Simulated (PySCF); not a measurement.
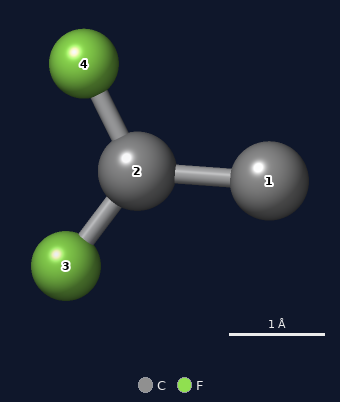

The structure as given in the input (ball-and-stick view, seen on its broad side; atoms are numbered from 1 in the order of the input).

Geometry relaxation of C₂F₂ (charge +1)

The run: geometry relaxation of C₂F₂, charge +1, multiplicity 2, SMILES [C+]=C(F)F. Method and program: PBE0-D3(BJ)/def2-SVP geometry optimisation, gas phase (PySCF 2.14.0).

### Input file
```
{"job": {"xc": "PBE0", "basis": "def2-SVP", "d3": "d3bj", "grid": 1, "kind": "geom"}, "charge": 1, "multiplicity": 2}
C     -0.572312     0.349503    -0.432498
C      0.766848     0.059835    -0.158459
F      1.636342    -0.102391    -1.059444
F      1.160525    -0.054675     1.039520
```

The first line tells a small driver script what to run in PySCF; the rest is the geometry in Å.

Launch command:
```bash
OMP_NUM_THREADS=1 python <driver script> task.json out
```

### Log
```
step   0  E = -274.80434850  max force = 0.079326
step   1  E = -274.80550850  max force = 0.028975
step   2  E = -274.80808690  max force = 0.019648
step   3  E = -274.80869950  max force = 0.008086
step   4  E = -274.80856309  max force = 0.008434
step   5  E = -274.80897129  max force = 0.002022
step   6  E = -274.80898940  max force = 0.000358
step   7  E = -274.80899951  max force = 0.000417
step   8  E = -274.80901227  max force = 0.001674
step   9  E = -274.80902586  max force = 0.000514
step  10  E = -274.80902791  max force = 0.000180
optimisation converged
```

### Trajectory as extended XYZ (Å, eV, eV/Å), 11 frames, from step=0 to step=10
```
4
Properties=species:S:1:pos:R:3:forces:R:3 step=0 energy=-7477.80721
C    -0.5723    0.3495   -0.4325   -2.5539   0.5464  -0.5703
C     0.7669    0.0598   -0.1585    4.0791  -0.9068   0.9931
F     1.6363   -0.1024   -1.0594   -0.9201   0.1924   0.4228
F     1.1605   -0.0547    1.0395   -0.6051   0.1680  -0.8456
4
Properties=species:S:1:pos:R:3:forces:R:3 step=1 energy=-7477.83877
C    -0.6038    0.3475   -0.3998    0.0893  -0.0464   0.5259
C     0.8057    0.0435   -0.0711   -1.4899   0.4087  -1.2803
F     1.4303   -0.0533   -1.1502    0.8328  -0.2091  -0.0552
F     1.3590   -0.0855    1.0102    0.5679  -0.1532   0.8095
4
Properties=species:S:1:pos:R:3:forces:R:3 step=2 energy=-7477.90893
C    -0.6367    0.3513   -0.3466    0.0245   0.0081   0.2129
C     0.7892    0.0565   -0.1080    0.2415  -0.0566  -1.0103
F     1.4943   -0.0709   -1.1392   -0.2357   0.0409   0.1204
F     1.3445   -0.0847    0.9828   -0.0303   0.0076   0.6770
4
Properties=species:S:1:pos:R:3:forces:R:3 step=3 energy=-7477.92560
C    -0.6369    0.3589   -0.3116   -0.0035  -0.0291   0.1067
C     0.7911    0.0448   -0.1283    0.4158   0.0426  -0.4054
F     1.5021   -0.0748   -1.1534   -0.2505  -0.0136   0.2173
F     1.3351   -0.0768    0.9824   -0.1619   0.0001   0.0814
4
Properties=species:S:1:pos:R:3:forces:R:3 step=4 energy=-7477.92189
C    -0.6332    0.3521   -0.2637    0.0017   0.1303  -0.0231
C     0.8093    0.0841   -0.1527   -0.0538  -0.4337   0.2660
F     1.4975   -0.1037   -1.1734    0.0426   0.1350   0.1178
F     1.3176   -0.0803    0.9789    0.0095   0.1684  -0.3608
4
Properties=species:S:1:pos:R:3:forces:R:3 step=5 energy=-7477.93300
C    -0.6351    0.3622   -0.2618   -0.0259   0.0221  -0.0255
C     0.8003    0.0552   -0.1522    0.0379  -0.0485   0.1040
F     1.5016   -0.0949   -1.1689   -0.0160  -0.0009  -0.0218
F     1.3243   -0.0703    0.9720    0.0040   0.0273  -0.0567
4
Properties=species:S:1:pos:R:3:forces:R:3 step=6 energy=-7477.93349
C    -0.6349    0.3650   -0.2656   -0.0053   0.0047   0.0075
C     0.7993    0.0516   -0.1466    0.0184   0.0046  -0.0163
F     1.4929   -0.0977   -1.1701   -0.0179  -0.0172   0.0096
F     1.3339   -0.0667    0.9715    0.0047   0.0079  -0.0008
4
Properties=species:S:1:pos:R:3:forces:R:3 step=7 energy=-7477.93377
C    -0.6347    0.3692   -0.2581    0.0030   0.0003   0.0095
C     0.7994    0.0507   -0.1466   -0.0092   0.0208  -0.0172
F     1.4848   -0.1059   -1.1742   -0.0045  -0.0214   0.0003
F     1.3417   -0.0618    0.9681    0.0107   0.0003   0.0074
4
Properties=species:S:1:pos:R:3:forces:R:3 step=8 energy=-7477.93412
C    -0.6315    0.3983   -0.2086    0.0273  -0.0069   0.0105
C     0.7998    0.0495   -0.1482   -0.0861   0.0355   0.0032
F     1.4336   -0.1587   -1.1983    0.0449  -0.0074  -0.0383
F     1.3894   -0.0369    0.9442    0.0138  -0.0212   0.0245
4
Properties=species:S:1:pos:R:3:forces:R:3 step=9 energy=-7477.93448
C    -0.6326    0.3900   -0.2225    0.0121   0.0008   0.0028
C     0.7995    0.0507   -0.1487   -0.0264   0.0116   0.0019
F     1.4513   -0.1411   -1.1916    0.0074  -0.0029  -0.0068
F     1.3731   -0.0474    0.9518    0.0069  -0.0094   0.0020
4
Properties=species:S:1:pos:R:3:forces:R:3 step=10 energy=-7477.93454
C    -0.6320    0.3931   -0.2192    0.0056   0.0036   0.0020
C     0.7994    0.0509   -0.1489   -0.0092   0.0031   0.0019
F     1.4488   -0.1419   -1.1931    0.0013   0.0010  -0.0027
F     1.3751   -0.0499    0.9503    0.0023  -0.0078  -0.0012
```

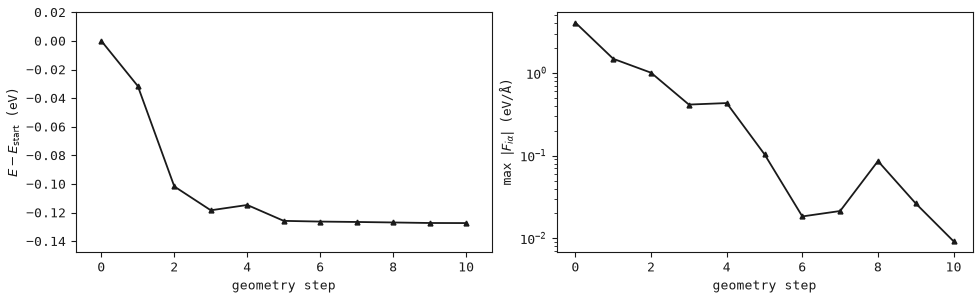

Progress of the relaxation, step by step (steps are counted from 0).

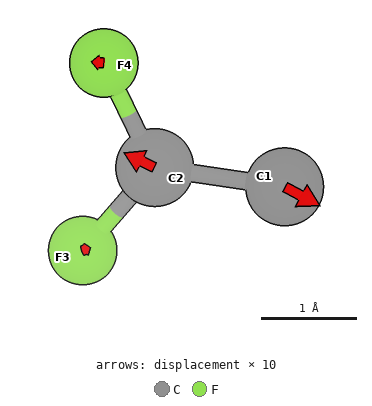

The starting structure with the displacements as red arrows, magnified 10 times (ball-and-stick view, seen at a tilt). The two geometries are laid on each other by the best rigid fit. The largest move after the best rigid fit is that of C1, 0.044 Å. Largest moves by element: C 0.044 Å, F 0.014 Å. Distances before and after: C1–C2 1.397 → 1.473 Å, C2–F4 1.266 → 1.245 Å, C2–F3 1.263 → 1.245 Å. Among the angles that change: C1–C2–F3 123.1° → 120.2°, F3–C2–F4 116.7° → 119.1°. The energy falls by 0.127 eV in 10 geometry steps. Largest force component: 4.1 eV/Å at the start, 0.0092 eV/Å at the end. (Atoms are counted from 1 in the order of the input.)

### Results in brief

| quantity | value |
| --- | --- |
| outcome | converged |
| total energy | −274.809028 hartree |
| ⟨S²⟩ | 0.752 |
| point group | C2v |
| hardware | 1 CPU thread, shared host |
| wall time | 11 s |
| peak memory | 0.44 GiB |

Hardware used: one thread of Arm Neoverse V2. The machine was shared with other jobs.
